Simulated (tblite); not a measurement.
**C2H8GaO (charge −1): frequency calculation**

- system: C2H8GaO, charge −1, SMILES C[O][GaH2-][CH3]
- method: GFN2-xTB harmonic vibrations, gas phase (tblite 0.8.0)

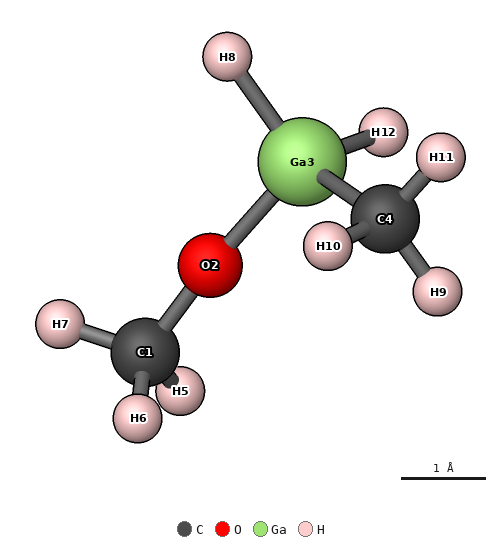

The structure as given in the input (ball-and-stick view, seen at a tilt; atoms are numbered from 1 in the order of the input). Sticks mark near contacts. Bond lengths as drawn: C–Ga 2.05 Å, C–H 1.10 Å, C–O 1.38 Å, Ga–H 1.57 to 1.58 Å and Ga–O 1.76 Å.

### The input
```
{"job": {"kind": "ir", "xc": "GFN2-xTB", "basis": "xTB"}, "charge": -1, "multiplicity": 1}
C     -2.140541    -0.415986     0.386424
O     -0.974086     0.053909    -0.171974
Ga     0.582681     0.531797    -0.850151
C      2.095941    -0.049224     0.398015
H     -2.529069    -1.289822    -0.160872
H     -1.994333    -0.723164     1.434918
H     -2.927943     0.355862     0.376102
H      0.497386     2.092329    -1.044904
H      2.138232    -1.142327     0.506527
H      1.971207     0.349671     1.414413
H      3.095384     0.261808     0.070534
H      0.683306    -0.135129    -2.276254
```

The first line tells a small driver script what to run in tblite; the rest is the geometry in Å.

Run as:
```bash
OMP_NUM_THREADS=1 python <driver script> task.json out
```

### Log
```
mode    cm-1     km/mol
  1      41.0      4.40
  2      50.9      4.13
  3      63.2      0.26
  4     102.9      0.01
  5     139.1      2.76
  6     338.7     47.14
  7     384.2     61.54
  8     483.2     68.11
  9     513.6     76.87
 10     550.4     87.47
 11     651.3    186.18
 12     701.5    485.87
 13     774.4    440.34
 14    1127.9    254.07
 15    1157.1      0.17
 16    1157.7      0.22
 17    1334.5      1.83
 18    1436.1     22.43
 19    1504.8    109.17
 20    1510.7     51.46
 21    1511.7     17.37
 22    1512.3     13.02
 23    1513.3     70.82
 24    1558.0    732.21
 25    2801.4    136.32
 26    2806.3    130.43
 27    2854.0    153.76
 28    2867.7    150.26
 29    2879.1    121.48
 30    2908.2     68.24
ZPE 222.715  H(298)-E 247.500  G(298)-E 137.161 kJ/mol  S 370.08 J/(mol K)
```

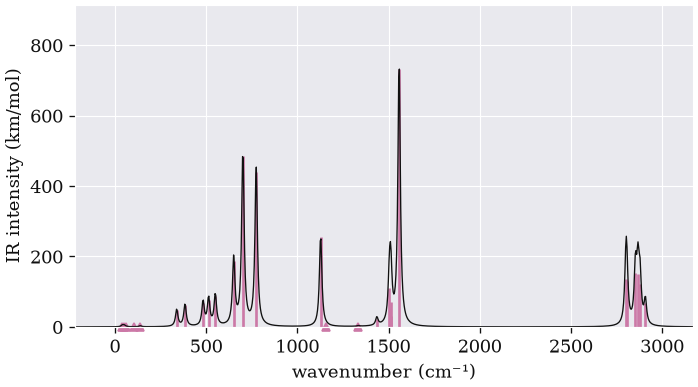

Harmonic infrared spectrum, unscaled: sticks (degenerate modes added up, dark ones marked on the axis) with a Lorentzian envelope of 16 cm⁻¹ full width, scaled to the tallest stick. 30 modes from 41 to 2908 cm⁻¹, none imaginary. The strongest line is at 1558 cm⁻¹ (732 km/mol).

### Summary

| quantity | value |
| --- | --- |
| outcome | converged |
| total energy | −377.1407 eV |
| zero-point energy | 53.2300 kcal/mol |
| hardware | 1 CPU thread, shared host |
| peak memory | 0.3 GiB |

Run time: the GFN2-xTB harmonic vibrations run behind this (12 atoms in its input) needed 0.2 s of wall time on one thread of Arm Neoverse V2. The machine was shared, so the time is rough.
